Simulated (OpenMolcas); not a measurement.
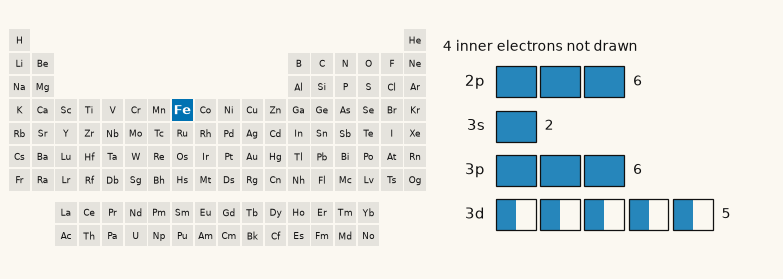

Left, the place of iron in the periodic table; right, the outer shells of the leading configuration of the lowest level: a box for each of the 2l + 1 orbitals, shaded by the share of the shell that is filled, with the electron count at the right.

# Fe³⁺ complex: multiconfigurational calculation (part 1 of 2)

- system: Fe³⁺ with 6 ligands (OH; octahedron, 1.88 Å), neutralised by 6 outer point charges of +0.5 e, whose field is part of the energies.
- method: state-averaged CASSCF, active space 5 electrons in the shell 3d, basis ANO-RCC-VTZP on the metal and ANO-RCC-VDZP on the ligands, DKH2 scalar Hamiltonian, spin-orbit coupling by RASSI with atomic mean-field integrals (OpenMolcas)

### Input file
```
&GATEWAY
Coord
13

Fe 0.0 0.0 0.0
O 1.880000 0.000000 0.000000
H 2.289940 0.879119 0.000000
O 0.000000 1.880000 0.000000
H 0.000000 2.289940 0.879119
O -1.880000 0.000000 0.000000
H -2.289940 -0.879119 0.000000
O 0.000000 -1.880000 0.000000
H 0.000000 -2.289940 -0.879119
O 0.000000 0.000000 1.880000
H 0.879119 0.000000 2.289940
O 0.000000 0.000000 -1.880000
H -0.879119 0.000000 -2.289940
Basis=Fe.ANO-RCC-VTZP,H.ANO-RCC-VDZP,O.ANO-RCC-VDZP
Group=XYZ
NoMove
AngMom=0.0 0.0 0.0
AMFI
RICD
XField
3 Angstrom 0
5.680000 0.000000 0.000000 0.500000
0.000000 5.680000 0.000000 0.500000
0.000000 0.000000 5.680000 0.500000
&SEWARD
&RASSCF
FileOrb=start.orb
Symmetry=1
Spin=6
nActEl=5 0 0
Inactive=18 21
Ras2=5 0
CIRoot=1 1 1
SDav=1
CIMx=300
Iter=150 100
PrWF=0.3
OrbListing=Nothing
MaxOrb=0
LevShft=1.0
>>> COPY $Project.JobIph JOB001
&RASSCF
FileOrb=start.orb
Symmetry=1
Spin=4
nActEl=5 0 0
Inactive=18 21
Ras2=5 0
CIRoot=24 24 1
SDav=24
CIMx=300
Iter=150 100
PrWF=0.3
OrbListing=Nothing
MaxOrb=0
LevShft=1.0
>>> COPY $Project.JobIph JOB002
&RASSCF
FileOrb=start.orb
Symmetry=1
Spin=2
nActEl=5 0 0
Inactive=18 21
Ras2=5 0
CIRoot=75 75 1
SDav=75
CIMx=300
Iter=150 100
PrWF=0.3
OrbListing=Nothing
MaxOrb=0
LevShft=1.0
>>> COPY $Project.JobIph JOB003
&RASSI
NrOfJobIphs=3 1 24 75
1
1 2 3 4 5 6 7 8 9 10 11 12 13 14 15 16 17 18 19 20 21 22 23 24
1 2 3 4 5 6 7 8 9 10 11 12 13 14 15 16 17 18 19 20 21 22 23 24 25 26 27
28 29 30 31 32 33 34 35 36 37 38 39 40 41 42 43 44 45 46 47 48 49 50 51
52 53 54 55 56 57 58 59 60 61 62 63 64 65 66 67 68 69 70 71 72 73 74 75
IphNames
JOB001
JOB002
JOB003
EJob
SpinOrbit
DIPRint=1.0
SOCoupling=1000.0
Subsets=2
Property=9
'ANGMOM' 1 'ANGMOM' 2 'ANGMOM' 3 'MLTPL  1' 1 'MLTPL  1' 2 'MLTPL  1' 3
'AMFI' 1 'AMFI' 2 'AMFI' 3
SOProperty=3
'ANGMOM' 1 'ANGMOM' 2 'ANGMOM' 3
```

The file start.orb holds starting orbitals from an earlier step. A driver script formed the levels outside the program, from RASSI's spin-orbit matrix and the active-space energies, averaged over the components of each term or state.

Run as:
```bash
OMP_NUM_THREADS=1 MOLCAS_MEM=2457 MOLCAS_PROJECT=a pymolcas a.inp > a.log  # once for each step of the input, in one work folder
```

### Log (extracts)
```
--- SEWARD ---
Basis set label: FE.ANO-RCC...6S5P3D2F1G.

      Electronic valence basis set:
      ------------------
      Associated Effective Charge  26.000000 au
      Associated Actual Charge     26.000000 au
      Nuclear Model: Point charge

      Shell  nPrim  nBasis  Cartesian Spherical Contaminant
         s      21       6        X
         p      15       5        X
         d      10       3                 X
         f       6       2                 X
         g       4       1                 X
                  Relativistic Douglas-Kroll-Hess integrals:
                    - DKH order of Hamiltonian: 2
                    - DKH order of Properties : 0
                  Atomic mean-field integrals
--- RASSCF ---
Wave function specifications:
      -----------------------------

      Number of closed shell electrons          78
      Number of electrons in active shells       5
      Max number of holes in RAS1 space          0
      Max nr of electrons in RAS3 space          0
      Number of inactive orbitals               39
      Number of active orbitals                  5
      Number of secondary orbitals             129
      Spin quantum number                      2.5
      State symmetry                             1
Orbital specifications:
      -----------------------

      Symmetry species                           1   2
                                                ag  au
      Frozen orbitals                            0   0
      Inactive orbitals                         18  21
      Active orbitals                            5   0
      RAS1 orbitals                              0   0
      RAS2 orbitals                              5   0
      RAS3 orbitals                              0   0
      Secondary orbitals                        64  65
      Deleted orbitals                           0   0
      Number of basis functions                 87  86
      Number of CSFs                             1
      Number of root(s) required                 1
      Iter CI   SX   CI       RASSCF       Energy    max ROT     max BLB   max BLB  Level Ln srch  Step   QN
          iter iter root      energy       change     param      element    value   shift minimum  type update
 Nr of preliminary CI iterations:   1
      Total energies have been shifted. Add                -1000.00 au
        1   1   15    1  -724.60661736    0.00E+00  -8.53E-02   23  29 1  2.88E-01*  1.12   0.00    SX    NO
        2   1   17    1  -724.91038311   -3.04E-01*  3.85E-02    4  32 2  1.17E-01*  0.88   0.00    SX    NO
        3   1   16    1  -724.95741594   -4.70E-02*  1.89E-02   10  24 1 -2.65E-02*  0.92   0.00    SX    NO
        4   1   15    1  -724.96658133   -9.17E-03* -8.89E-03   10  24 1 -1.83E-02*  0.95   0.00    SX    NO
        5   1   14    1  -724.96940483   -2.82E-03* -1.23E-02   13  24 1  1.16E-02*  0.95   2.50    LS   YES
        6   1   14    1  -724.97101355   -1.61E-03*  2.23E-03    4  32 2 -1.14E-02*  0.96   1.10    QN   YES
        7   1   13    1  -724.97134050   -3.27E-04* -2.80E-03   17  47 1 -3.17E-03*  0.96   1.71    QN   YES
        8   1   13    1  -724.97155478   -2.14E-04*  1.51E-03    4  32 2  2.21E-03*  0.96   1.34    QN   YES
        9   1   12    1  -724.97161665   -6.19E-05*  1.10E-03    4  32 2  2.10E-03*  0.96   1.67    QN   YES
       10   1   11    1  -724.97164648   -2.98E-05* -6.57E-04   13  24 1 -1.16E-03*  0.96   1.33    QN   YES
       11   1   11    1  -724.97165302   -6.54E-06* -4.16E-04   13  24 1 -5.28E-04*  0.96   1.44    QN   YES
       12   1   10    1  -724.97165512   -2.09E-06* -2.40E-04   13  30 1 -3.34E-04*  0.96   1.48    QN   YES
       13   1    9    1  -724.97165591   -7.97E-07* -1.60E-04   16  30 1  1.83E-04*  0.96   1.49    QN   YES
       14   1    9    1  -724.97165620   -2.92E-07*  1.13E-04   16  30 1  1.23E-04*  0.96   1.43    QN   YES
       15   1    8    1  -724.97165630   -9.88E-08* -1.16E-04   16  45 1  1.01E-04*  0.96   1.58    QN   YES
       16   1    8    1  -724.97165636   -5.26E-08* -1.17E-04   16  45 1  7.76E-05   0.96   1.65    QN   YES
       17   1    8    1  -724.97165639   -3.16E-08*  8.74E-05   16  45 1  5.02E-05   0.96   1.58    QN   YES
       18   1    7    1  -724.97165640   -1.51E-08*  4.48E-05   16  45 1  2.72E-05   0.96   1.48    QN   YES
       19   1    7    1  -724.97165641   -5.37E-09   1.92E-05   13  45 1  1.39E-05   0.96   1.44    QN   YES
      Convergence after 19 iterations
       20   1    7    1  -724.97165641   -1.76E-09   1.92E-05   13  45 1  1.21E-05   0.96   1.44    QN   YES
      Natural orbitals and occupation numbers for root  1
      sym 1:   1.000000   1.000000   1.000000   1.000000   1.000000
::    RASSCF root number  1 Total energy:  -1724.97165641
--- RASSCF ---
Wave function specifications:
      -----------------------------

      Number of closed shell electrons          78
      Number of electrons in active shells       5
      Max number of holes in RAS1 space          0
      Max nr of electrons in RAS3 space          0
      Number of inactive orbitals               39
      Number of active orbitals                  5
      Number of secondary orbitals             129
      Spin quantum number                      1.5
      State symmetry                             1
Orbital specifications:
      -----------------------

      Symmetry species                           1   2
                                                ag  au
      Frozen orbitals                            0   0
      Inactive orbitals                         18  21
      Active orbitals                            5   0
      RAS1 orbitals                              0   0
      RAS2 orbitals                              5   0
      RAS3 orbitals                              0   0
      Secondary orbitals                        64  65
      Deleted orbitals                           0   0
      Number of basis functions                 87  86
      Number of CSFs                            24
      Number of root(s) required                24
      Iter CI   SX   CI       RASSCF       Energy    max ROT     max BLB   max BLB  Level Ln srch  Step   QN
          iter iter root      energy       change     param      element    value   shift minimum  type update
 Nr of preliminary CI iterations:   1
      Total energies have been shifted. Add                -1000.00 au
        1   1   12    0  -724.77170088    0.00E+00  -9.90E-03   20  26 1 -2.41E-02*  0.94   0.00    SX    NO
        2   1   12    0  -724.77436037   -2.66E-03* -5.68E-03    8  34 2 -8.39E-03*  0.93   0.00    SX    NO
        3   1   12    0  -724.77515288   -7.93E-04*  3.08E-03   20  26 1 -5.32E-03*  0.94   0.00    SX    NO
        4   1   12    0  -724.77541903   -2.66E-04* -2.07E-03   14  23 1  2.73E-03*  0.94   0.00    SX    NO
        5   1   11    0  -724.77551561   -9.66E-05* -3.04E-03   14  23 1  1.64E-03*  0.94   2.50    LS   YES
        6   1   11    0  -724.77557143   -5.58E-05* -3.20E-04    8  34 2  1.50E-03*  0.94   1.04    QN   YES
        7   1   10    0  -724.77557476   -3.33E-06*  1.12E-04   22  28 1  3.83E-04*  0.94   0.97    QN   YES
        8   1   10    0  -724.77557565   -8.98E-07*  1.16E-04   22  28 1  1.58E-04*  0.94   2.04    LS   YES
        9   1    9    0  -724.77557597   -3.14E-07* -5.25E-05   21  27 1 -9.79E-05   0.94   1.00    QN   YES
       10   1    9    0  -724.77557611   -1.45E-07* -7.05E-05   10  30 1 -7.81E-05   0.94   2.34    LS   YES
       11   1    9    0  -724.77557618   -7.10E-08* -3.70E-05    8  34 2 -8.25E-05   0.94   1.00    QN   YES
       12   1    8    0  -724.77557624   -5.47E-08* -2.90E-05   13  30 1  3.35E-05   0.94   1.78    LS   YES
       13   1    8    0  -724.77557625   -1.31E-08*  9.78E-06    8  34 2  4.40E-05   0.94   1.00    QN   YES
       14   1    7    0  -724.77557626   -7.86E-09   1.21E-05    8  34 2  1.95E-05   0.94   2.16    QN   YES
      Convergence after 14 iterations
       15   1    7    0  -724.77557626   -4.07E-09   1.21E-05   13  24 1  7.03E-06   0.94   2.16    QN   YES
      Natural orbitals and occupation numbers for root  1
      sym 1:   1.009257   1.239441   0.266969   1.723826   0.760507
      Natural orbitals and occupation numbers for root  2
      sym 1:   1.725270   1.004292   0.756974   1.242827   0.270637
      Natural orbitals and occupation numbers for root  3
      sym 1:   1.485100   1.485100   0.514900   1.000000   0.514900
::    RASSCF root number  1 Total energy:  -1724.87642139
::    RASSCF root number  2 Total energy:  -1724.87642139
::    RASSCF root number  3 Total energy:  -1724.87580599
::    RASSCF root number  4 Total energy:  -1724.84562746
::    RASSCF root number  5 Total energy:  -1724.84429637
::    RASSCF root number  6 Total energy:  -1724.84429637
::    RASSCF root number  7 Total energy:  -1724.81878393
::    RASSCF root number  8 Total energy:  -1724.81689670
::    RASSCF root number  9 Total energy:  -1724.81689670
::    RASSCF root number 10 Total energy:  -1724.79428727
::    RASSCF root number 11 Total energy:  -1724.79428727
::    RASSCF root number 12 Total energy:  -1724.79301078
::    RASSCF root number 13 Total energy:  -1724.78081598
::    RASSCF root number 14 Total energy:  -1724.78081598
::    RASSCF root number 15 Total energy:  -1724.74884095
::    RASSCF root number 16 Total energy:  -1724.74505635
::    RASSCF root number 17 Total energy:  -1724.74505635
::    RASSCF root number 18 Total energy:  -1724.71981059
::    RASSCF root number 19 Total energy:  -1724.69725946
::    RASSCF root number 20 Total energy:  -1724.69725946
::    RASSCF root number 21 Total energy:  -1724.69438222
::    RASSCF root number 22 Total energy:  -1724.66917799
::    RASSCF root number 23 Total energy:  -1724.66917799
::    RASSCF root number 24 Total energy:  -1724.66914537
--- RASSCF ---
Wave function specifications:
      -----------------------------

      Number of closed shell electrons          78
      Number of electrons in active shells       5
      Max number of holes in RAS1 space          0
      Max nr of electrons in RAS3 space          0
      Number of inactive orbitals               39
      Number of active orbitals                  5
      Number of secondary orbitals             129
      Spin quantum number                      0.5
      State symmetry                             1
Orbital specifications:
      -----------------------

      Symmetry species                           1   2
                                                ag  au
      Frozen orbitals                            0   0
      Inactive orbitals                         18  21
      Active orbitals                            5   0
      RAS1 orbitals                              0   0
      RAS2 orbitals                              5   0
      RAS3 orbitals                              0   0
      Secondary orbitals                        64  65
      Deleted orbitals                           0   0
      Number of basis functions                 87  86
      Number of CSFs                            75
      Number of root(s) required                75
      Iter CI   SX   CI       RASSCF       Energy    max ROT     max BLB   max BLB  Level Ln srch  Step   QN
          iter iter root      energy       change     param      element    value   shift minimum  type update
 Nr of preliminary CI iterations:   1
      Total energies have been shifted. Add                -1000.00 au
        1   1   12    0  -724.66039221    0.00E+00   6.44E-03   22  28 1 -1.36E-02*  0.92   0.00    SX    NO
        2   1   12    0  -724.66145125   -1.06E-03* -5.07E-03   15  23 1  6.55E-03*  0.92   0.00    SX    NO
        3   1   12    0  -724.66180016   -3.49E-04* -2.80E-03   15  23 1  3.62E-03*  0.92   0.00    SX    NO
        4   1   12    0  -724.66192786   -1.28E-04* -1.92E-03   15  23 1  2.49E-03*  0.92   0.00    SX    NO
        5   1   11    0  -724.66197755   -4.97E-05* -2.83E-03   15  23 1  1.50E-03*  0.92   2.50    LS   YES
        6   1   11    0  -724.66200908   -3.15E-05* -3.79E-04    8  33 2  1.01E-03*  0.92   1.13    QN   YES
        7   1   10    0  -724.66201132   -2.25E-06*  1.20E-04   22  28 1  2.86E-04*  0.92   0.96    QN   YES
        8   1   10    0  -724.66201188   -5.56E-07*  1.15E-04   22  28 1  1.13E-04*  0.92   1.96    LS   YES
        9   1    9    0  -724.66201205   -1.75E-07* -1.06E-04    8  33 2  1.05E-04*  0.92   1.00    QN   YES
       10   1    9    0  -724.66201220   -1.47E-07* -6.74E-05   10  30 1 -5.75E-05   0.92   1.64    LS   YES
       11   1    9    0  -724.66201223   -2.64E-08*  2.10E-05    8  33 2 -6.97E-05   0.92   1.00    QN   YES
       12   1    8    0  -724.66201227   -3.99E-08*  3.07E-05   13  30 1  3.85E-05   0.92   2.46    LS   YES
       13   1    7    0  -724.66201229   -2.17E-08* -1.19E-05    8  33 2  2.07E-05   0.92   1.00    QN   YES
       14   1    7    0  -724.66201229   -5.26E-09  -1.73E-05    8  33 2  1.32E-05   0.92   2.50    QN   YES
      Convergence after 14 iterations
       15   1    7    0  -724.66201230   -3.44E-09  -1.73E-05   13  24 1  5.57E-06   0.92   2.50    QN   YES
      Natural orbitals and occupation numbers for root  1
      sym 1:   1.939530   1.953317   0.041523   1.015157   0.050472
      Natural orbitals and occupation numbers for root  2
      sym 1:   1.014709   1.949965   0.059556   1.943045   0.032724
      Natural orbitals and occupation numbers for root  3
      sym 1:   1.001295   1.956537   0.042816   1.956537   0.042816
::    RASSCF root number  1 Total energy:  -1724.85943962
::    RASSCF root number  2 Total energy:  -1724.85943962
::    RASSCF root number  3 Total energy:  -1724.85739330
::    RASSCF root number  4 Total energy:  -1724.80576275
::    RASSCF root number  5 Total energy:  -1724.80576275
::    RASSCF root number  6 Total energy:  -1724.80552572
::    RASSCF root number  7 Total energy:  -1724.80425249
::    RASSCF root number  8 Total energy:  -1724.79489250
::    RASSCF root number  9 Total energy:  -1724.79348891
::    RASSCF root number 10 Total energy:  -1724.79348891
::    RASSCF root number 11 Total energy:  -1724.78281479
::    RASSCF root number 12 Total energy:  -1724.78281479
::    RASSCF root number 13 Total energy:  -1724.75608581
::    RASSCF root number 14 Total energy:  -1724.75504179
::    RASSCF root number 15 Total energy:  -1724.75504179
::    RASSCF root number 16 Total energy:  -1724.75349709
::    RASSCF root number 17 Total energy:  -1724.74353412
::    RASSCF root number 18 Total energy:  -1724.74353412
::    RASSCF root number 19 Total energy:  -1724.74344345
::    RASSCF root number 20 Total energy:  -1724.74328113
::    RASSCF root number 21 Total energy:  -1724.74328113
::    RASSCF root number 22 Total energy:  -1724.73291321
::    RASSCF root number 23 Total energy:  -1724.73147318
::    RASSCF root number 24 Total energy:  -1724.73147318
::    RASSCF root number 25 Total energy:  -1724.71795715
::    RASSCF root number 26 Total energy:  -1724.70758259
::    RASSCF root number 27 Total energy:  -1724.70758259
::    RASSCF root number 28 Total energy:  -1724.70714372
::    RASSCF root number 29 Total energy:  -1724.70668309
::    RASSCF root number 30 Total energy:  -1724.70668309
```

(Continued in part 2.) Outcome of the run: converged.

Timing: the OpenMolcas run behind this (13 atoms in its input) needed 66 s (wall time) on one thread of Arm Neoverse V2. The host was shared, so the time is rough.
